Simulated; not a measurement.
## NiTe2 monolayer (1T): heat capacity C_V against temperature, fitted and tested on a withheld row

System: NiTe2 monolayer (1T), 1 Ni and 2 Te in the cell. Cell as run: a = 3.644, b = 3.644, c = 30.424 Å, angles 90.0, 90.0, 120.0°, 3 atoms. From the study “NiTe2 monolayer (1T): phonons and vibrational spectra”.

Method: DFT LDA, scalar-relativistic, plane waves, PAW. Settings shared by all rows: cutoff 420 eV, 15×15×1 k-mesh, 3×3×1 q-mesh, Methfessel-Paxton occupations, smearing width 0.15 eV. This run has no spin polarisation, although Ni can carry a moment. Values taken over the cell's volume include its vacuum. The program's warnings: eigensolver not converged and symmetry narrowed by fft grid. The phonon runs are without spin polarisation, although Ni often carries a moment. In a sheet or slab the interpolated bending branch near Γ is rough, since the rotational sum rule isn't imposed. Spin-orbit coupling is left out, which can matter for the heavy elements here. A phonon run warned that its eigensolver left some bands unconverged in a pass. The starting cell was built on a prototype and not taken from a measurement. These are harmonic frequencies at zero temperature: anharmonic shifts, linewidths and thermal expansion are left out.

Harmonic thermodynamic functions per atom, from the density of states. Interpolated from a 3×3×1 q mesh.

The table, with one value held back:

| temperature (K) | heat capacity C_V (J/mol-atom/K) |
| --- | --- |
| 0 | 0.00 |
| 100 | 17.64 |
| 200 | 22.48 |
| 300 | 23.76 |
| 400 | ? |
| 500 | 24.49 |
| 600 | 24.62 |
| 700 | 24.70 |
| 800 | 24.75 |
| 900 | 24.79 |
| 1000 | 24.82 |

**Question.** Choose a law, fit it, and give the withheld heat capacity C_V (temperature = 400 K).

**Law.** At high temperature the harmonic heat capacity approaches 3R as C_V = 3R (1 − Θ²/20T² + b/T⁴), a parabola in 1/T², with Θ the second-moment Debye temperature. Only rows above 0.85 × 3R are used. In symbols, C_V = c0 + c1 w + c2 w², w = 10⁴/T², with heat capacity C_V in J/mol-atom/K.

**Fit.** Least squares on 8 rows gives c0 = 24.9251, c1 = -11.0707 and c2 = 5.1639.

| temperature (K) | w | computed | fit | computed − fit |
| --- | --- | --- | --- | --- |
| 200 | 0.25 | 22.48 | 22.480 | 0.000 |
| 300 | 0.11111 | 23.76 | 23.759 | 0.001 |
| 500 | 0.04 | 24.49 | 24.491 | -0.001 |
| 600 | 0.027778 | 24.62 | 24.622 | -0.002 |
| 700 | 0.020408 | 24.70 | 24.701 | -0.001 |
| 800 | 0.015625 | 24.75 | 24.753 | -0.003 |
| 900 | 0.012346 | 24.79 | 24.789 | 0.001 |
| 1000 | 0.01 | 24.82 | 24.815 | 0.005 |

The intercept, 24.93, stands against 3R = 24.94 J/(mol K). From the linear term, Θ = √(−20 × 10⁴ c1 / c0) = 298 K.

**Prediction.** At temperature = 400 K, w = 0.0625, so the law predicts 24.253 J/mol-atom/K. The computed value is 24.26 J/mol-atom/K, within one unit of its last digit of the prediction. The row lies between fitted rows, so this is an interpolation. The miss is of the size of the rounding of the printed values.

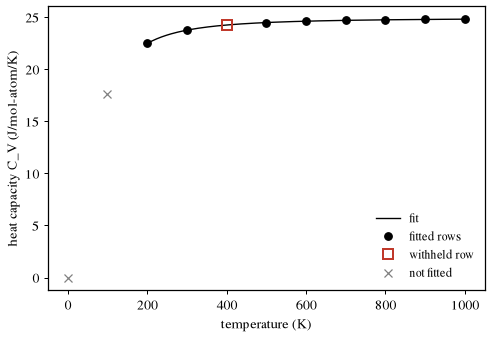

The rows, the fitted law and the withheld row.

Cost of the run (DFPT phonons, LDA, NiTe2, 3 atoms, k-mesh 15×15×1, cutoff 420 eV, q-mesh 3×3×1): 5.2 min of wall time on 8 threads of Arm Neoverse V2, shared host.

[Hosts, paths, dates, database ids (printed as entryN), source tags and the programs' standing remarks are cut or masked in the printed files.]
